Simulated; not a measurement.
U³⁹⁺ (Z = 92, 53 electrons) in the configuration [Kr] 4d10 4f7 (high spin). Method: scalar-relativistic Kohn-Sham, r2SCAN, spin-polarised, spherical densities, finite nucleus; computed with the in-house radial solver.

```
Z 92
configuration [Kr] 4d10 4f7 5s0 5p0 5d0
relativity scalar-relativistic
functional r2scan,r2scan
spin polarised
nucleus finite rms 5.8571 fm
c 137.035999084
```

Wanted: the radial spin density.

The curve integrates to 7 unpaired electrons, held by 4f (+7). Its largest value, 25.8 electrons/bohr, lies near r = 0.27 bohr. Regions of the opposite sign are negligible.

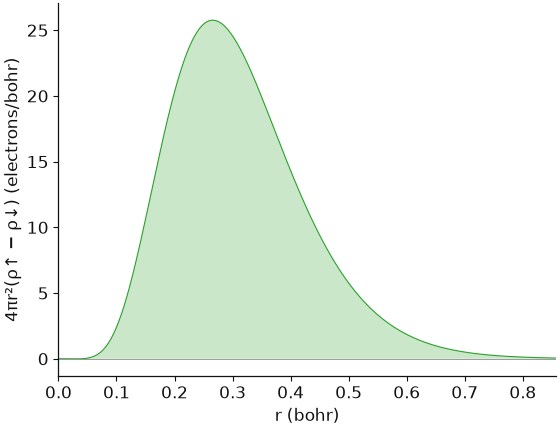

The run behind this took 0.24 s of wall time on one thread (processor not recorded).
